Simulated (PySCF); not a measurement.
**One shape, several levels: C2H4O2Si (SMILES C=C1O[SiH2]O1)**

Wanted: a comparison of 6 runs (HF/STO-3G, HF/3-21G, HF/6-31G**, PBE0/def2-SVP, B3LYP/def2-TZVP, MP2/3-21G) of C2H4O2Si. The job is set up through a Python script.

The results are computed with PySCF 2.14.0.

1 further run of the same task is left out (set aside as unsound or not needed).

## (1) The molecule

The species is C2H4O2Si (9 atoms), meant as a singlet with charge 0. As SMILES, `C=C1O[SiH2]O1`. The coordinates come from a PBE0-D4/def2-TZVP relaxation.

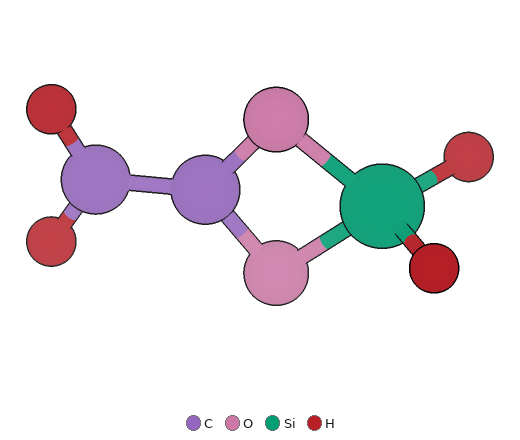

The structure, seen from a chosen angle (carbon purple, oxygen pink, silicon teal, hydrogen red).

## (2) Energy and gradient at HF/STO-3G (run 1)

The input, input.py:

```python
import pyscf.grad
from pyscf import gto, scf

system = gto.Mole()
system.atom = '''
C      0.996453     2.567193    -2.134635
C      0.297254     0.723954    -0.610193
O     -1.105868     0.894974     1.583968
Si    -0.831479    -2.249719     1.848719
O      0.796898    -1.827932    -0.835448
H      0.459392     4.487722    -1.709257
H      2.100053     2.140304    -3.795326
H     -3.214613    -3.684210     1.588882
H      0.669152    -3.139780     4.030597
'''
system.basis = 'sto-3g'
system.max_memory = 1860
system.verbose = 4
system.unit = 'bohr'
system.charge = 0
system.build()

hf = scf.RHF(system)
hf.conv_tol = 1e-10
hf.kernel()
if not hf.converged:
    hf = hf.newton().run(hf.mo_coeff, hf.mo_occ)

etot = hf.e_tot
print('E(%s) = %.9f' % ('HF', etot))
grad = hf.Gradients().kernel()
dip = hf.dip_moment()
pop, q = hf.mulliken_pop()
```

The run is started by

```console
$ OMP_NUM_THREADS=1 python input.py
```

The program printed:

```text
PySCF version 2.14.0

[... 63 lines left out ...]
converged SCF energy = -510.415548748825
[... 12 lines left out ...]
Dipole moment(X, Y, Z, Debye): -0.77599, -2.04409,  1.69017
[... 4 lines left out ...]
pop of  0 C 2py           0.95771
pop of  0 C 2pz           1.01947
pop of  1 C 1s            1.99351
pop of  1 C 2s            1.11500
pop of  1 C 2px           0.94247
pop of  1 C 2py           0.86257
pop of  1 C 2pz           0.89458
pop of  2 O 1s            1.99793
pop of  2 O 2s            1.86360
pop of  2 O 2px           1.69328
pop of  2 O 2py           1.47799
pop of  2 O 2pz           1.38172
pop of  3 Si 1s           1.99962
pop of  3 Si 2s           1.98739
pop of  3 Si 3s           1.13336
pop of  3 Si 2px          1.96528
pop of  3 Si 2py          1.96343
pop of  3 Si 2pz          1.96413
pop of  3 Si 3px          0.73748
pop of  3 Si 3py          0.59668
pop of  3 Si 3pz          0.65162
pop of  4 O 1s            1.99793
pop of  4 O 2s            1.86361
pop of  4 O 2px           1.76833
pop of  4 O 2py           1.19487
pop of  4 O 2pz           1.58980
pop of  5 H 1s            0.93670
pop of  6 H 1s            0.93670
pop of  7 H 1s            1.13958
pop of  8 H 1s            1.13958
 ** Mulliken atomic charges  **
charge of    0C =     -0.21122
charge of    1C =      0.19186
charge of    2O =     -0.41454
charge of    3Si =      1.00100
charge of    4O =     -0.41454
charge of    5H =      0.06330
charge of    6H =      0.06330
charge of    7H =     -0.13958
charge of    8H =     -0.13958
```

It took 2.5 s on 1 thread of Intel Xeon at 2.70GHz, shared host; peak memory 0.12 GiB.

## (3) Energy and gradient at HF/3-21G (run 2)

The input, input.py:

```python
import pyscf.grad
from pyscf import gto

mol = gto.M(
    atom='''
C        0.527300       1.358500      -1.129600
C        0.157300       0.383100      -0.322900
O       -0.585200       0.473600       0.838200
Si      -0.440000      -1.190500       0.978300
O        0.421700      -0.967300      -0.442100
H        0.243100       2.374800      -0.904500
H        1.111300       1.132600      -2.008400
H       -1.701100      -1.949600       0.840800
H        0.354100      -1.661500       2.132900
''',
    spin=0,
    basis='3-21g',
    verbose=3,
    max_memory=1860,
)

myscf = mol.RHF()
myscf.conv_tol = 1e-10
myscf.kernel()
if not myscf.converged:
    myscf = myscf.newton().run(myscf.mo_coeff, myscf.mo_occ)

etot = myscf.e_tot
print('E = %.10f Eh' % etot)
grad = myscf.Gradients().kernel()
myscf.analyze()
```

The run is started by

```console
$ OMP_NUM_THREADS=1 python input.py
```

The program printed:

```text
converged SCF energy = -513.924950410999
E = -513.9249504110 Eh
--------------- RHF gradients ---------------
         x                y                z
0 C     0.0041600436     0.0110123134    -0.0090875928
1 C    -0.0271673458    -0.0716016654     0.0592291036
2 O     0.0085588316    -0.0164904853    -0.0099404914
3 Si     0.0247118412     0.0651039418    -0.0538453421
4 O    -0.0106551267     0.0109787430     0.0144931641
5 H    -0.0025202248     0.0078674607     0.0022473821
6 H     0.0046285579    -0.0023397567    -0.0068432638
7 H    -0.0027519588    -0.0025303184     0.0006824320
8 H     0.0010353818    -0.0020002331     0.0030646083
----------------------------------------------
**** MO energy ****
MO #1   energy= -68.4052003354518  occ= 2
MO #2   energy= -20.4918876769222  occ= 2
MO #3   energy= -20.491734424706   occ= 2
MO #4   energy= -11.313795023203   occ= 2
MO #5   energy= -11.1529418519888  occ= 2
MO #6   energy= -6.2071912855178   occ= 2
MO #7   energy= -4.30489295478203  occ= 2
MO #8   energy= -4.30246653653886  occ= 2
MO #9   energy= -4.30176398904202  occ= 2
MO #10  energy= -1.4966791222898   occ= 2
MO #11  energy= -1.34240358113398  occ= 2
MO #12  energy= -1.02849398547066  occ= 2
MO #13  energy= -0.794703627525107 occ= 2
MO #14  energy= -0.722146897374852 occ= 2
MO #15  energy= -0.692715585741918 occ= 2
MO #16  energy= -0.668683608719429 occ= 2
MO #17  energy= -0.662513836497089 occ= 2
MO #18  energy= -0.552679507390523 occ= 2
MO #19  energy= -0.552410978893699 occ= 2
MO #20  energy= -0.518137503996991 occ= 2
MO #21  energy= -0.511998104597045 occ= 2
MO #22  energy= -0.504805288769417 occ= 2
MO #23  energy= -0.338130897953839 occ= 2
MO #24  energy= 0.112427377240071  occ= 0
MO #25  energy= 0.173184011226722  occ= 0
MO #26  energy= 0.216520604451787  occ= 0
MO #27  energy= 0.236241852974581  occ= 0
MO #28  energy= 0.283510154057317  occ= 0
MO #29  energy= 0.3314523913853    occ= 0
MO #30  energy= 0.332233917594874  occ= 0
MO #31  energy= 0.372161542440772  occ= 0
MO #32  energy= 0.430290457626495  occ= 0
MO #33  energy= 0.481814356539972  occ= 0
MO #34  energy= 0.522448878676322  occ= 0
MO #35  energy= 0.570810569430806  occ= 0
MO #36  energy= 0.59687734235651   occ= 0
MO #37  energy= 0.632152312299196  occ= 0
MO #38  energy= 0.983180442565478  occ= 0
MO #39  energy= 0.991037890970698  occ= 0
MO #40  energy= 1.05519253476474   occ= 0
MO #41  energy= 1.10016431215364   occ= 0
MO #42  energy= 1.10233755151715   occ= 0
MO #43  energy= 1.25459361741553   occ= 0
MO #44  energy= 1.28956139526859   occ= 0
MO #45  energy= 1.32555139808764   occ= 0
MO #46  energy= 1.35305836613345   occ= 0
MO #47  energy= 1.53173967815674   occ= 0
MO #48  energy= 1.57885747143155   occ= 0
MO #49  energy= 1.77324242791395   occ= 0
MO #50  energy= 1.93972823632541   occ= 0
MO #51  energy= 1.98394624186879   occ= 0
MO #52  energy= 2.05501675888226   occ= 0
MO #53  energy= 2.06390965914761   occ= 0
MO #54  energy= 2.08196832465176   occ= 0
MO #55  energy= 2.0844282430403    occ= 0
MO #56  energy= 3.46223626776028   occ= 0
MO #57  energy= 3.5379834049977    occ= 0
 ** Mulliken atomic charges  **
charge of    0C =     -0.32560
charge of    1C =      0.40385
charge of    2O =     -0.61322
charge of    3Si =      1.13636
charge of    4O =     -0.61323
charge of    5H =      0.12078
charge of    6H =      0.12078
charge of    7H =     -0.11486
charge of    8H =     -0.11486
Dipole moment(X, Y, Z, Debye): -0.64386, -1.69535,  1.40166
```

Wall time 3.9 s (1 thread of Intel Xeon at 2.70GHz, shared host); peak memory 0.13 GiB.

Runs 3 to 5 aren't shown in full; the table further down has their settings and results.

## (4) Energy and gradient at MP2/3-21G (run 6)

The input, job.py:

```python
# C=C1O[SiH2]O1
from pyscf import gto, scf, mp

mol = gto.Mole()
mol.atom = [
    ('C', (0.527300, 1.358500, -1.129600)),
    ('C', (0.157300, 0.383100, -0.322900)),
    ('O', (-0.585200, 0.473600, 0.838200)),
    ('Si', (-0.440000, -1.190500, 0.978300)),
    ('O', (0.421700, -0.967300, -0.442100)),
    ('H', (0.243100, 2.374800, -0.904500)),
    ('H', (1.111300, 1.132600, -2.008400)),
    ('H', (-1.701100, -1.949600, 0.840800)),
    ('H', (0.354100, -1.661500, 2.132900)),
]
mol.verbose = 4
mol.basis = '3-21g'
mol.max_memory = 1860
mol.build()

mf = scf.RHF(mol)
mf.conv_tol = 1e-10
mf.kernel()
if not mf.converged:
    mf = mf.newton().run(mf.mo_coeff, mf.mo_occ)

pt = mp.MP2(mf, frozen=9).run()
etot = pt.e_tot
print('E(%s) = %.9f' % ('MP2', etot))
grad = pt.nuc_grad_method().kernel()
dip = mf.dip_moment()
pop, q = mf.mulliken_pop()
```

The run is started by

```console
$ OMP_NUM_THREADS=1 python job.py
```

The program printed:

```text
PySCF version 2.14.0

[... 65 lines left out ...]
converged SCF energy = -513.924950410999
[... 17 lines left out ...]
Dipole moment(X, Y, Z, Debye): -0.64386, -1.69535,  1.40166
[... 28 lines left out ...]
pop of  3 Si 1s           1.99849
pop of  3 Si 2s           1.97074
pop of  3 Si 3s           0.72629
pop of  3 Si 4s           0.30709
pop of  3 Si 2px          1.95789
pop of  3 Si 2py          1.95402
pop of  3 Si 2pz          1.95552
pop of  3 Si 3px          0.52200
pop of  3 Si 3py          0.40834
pop of  3 Si 3pz          0.45314
pop of  3 Si 4px          0.12837
pop of  3 Si 4py          0.04957
pop of  3 Si 4pz          0.07965
pop of  4 O 1s            1.98656
pop of  4 O 2s            0.40409
pop of  4 O 3s            1.57340
pop of  4 O 2px           0.77721
pop of  4 O 2py           0.58072
pop of  4 O 2pz           0.73552
pop of  4 O 3px           1.01244
pop of  4 O 3py           0.76731
pop of  4 O 3pz           0.96395
pop of  5 H 1s            0.46308
pop of  5 H 2s            0.29898
pop of  6 H 1s            0.46306
pop of  6 H 2s            0.29900
pop of  7 H 1s            0.43078
pop of  7 H 2s            0.79937
pop of  8 H 1s            0.43078
pop of  8 H 2s            0.79937
 ** Mulliken atomic charges  **
charge of    0C =     -0.54553
charge of    1C =      0.64344
charge of    2O =     -0.80119
charge of    3Si =      1.48888
charge of    4O =     -0.80118
charge of    5H =      0.23794
charge of    6H =      0.23794
charge of    7H =     -0.23015
charge of    8H =     -0.23015
```

Wall time 6 s (1 thread of Intel Xeon at 2.70GHz, shared host); peak memory 0.22 GiB.

## (5) All runs side by side

```csv
run,level,integration grid,frozen core orbitals,energy (Eh),dipole moment (D) of the reference,HOMO energy (eV),LUMO energy (eV),wall time
1,HF/STO-3G,–,–,-510.415549,2.76,-6.61,9.78,2.5 s
2,HF/3-21G,–,–,-513.924950,2.29,-9.20,3.06,3.9 s
3,HF/6-31G** (spherical functions),–,–,-516.730026,2.18,-9.17,2.70,17 s
4,PBE0/def2-SVP,5,–,-517.931589,2.03,-6.58,-0.54,50 s
5,B3LYP/def2-TZVP,5,–,-518.709567,2.03,-6.43,-1.15,3.4 min
6,MP2/3-21G,–,9,-514.382083,2.29,-9.20,3.06,6 s
```

## (6) Outcome

| quantity | value |
| --- | --- |
| run 6: total energy | -514.38208 Eh |
| run 6: dipole moment (Hartree–Fock density) | 2.29 D |
| run 6: HOMO energy (Hartree–Fock orbitals) | -9.20 eV |
| run 6: LUMO energy (Hartree–Fock orbitals) | 3.06 eV |
| run 6: HOMO–LUMO gap (Hartree–Fock orbitals) | 12.26 eV |
| run 6: correlation energy (9 core orbitals frozen) | -457.1 mEh |
| run 6: largest force on an atom | 5.074 eV/Å |

In words: Over runs 1, 2, 3, 4, 5 the dipole moment (its size) runs from 2.03 D (B3LYP/def2-TZVP) to 2.76 D (HF/STO-3G). The two ends differ in method and basis. Over runs 1, 2, 3, 4, 5 the HOMO–LUMO gap runs from 5.28 eV (B3LYP/def2-TZVP) to 16.39 eV (HF/STO-3G). Totals of different functionals can't be ranked against each other. In run 1 the basis is minimal, so the values are rough. All runs together took 4.7 min, the longest 3.4 min.
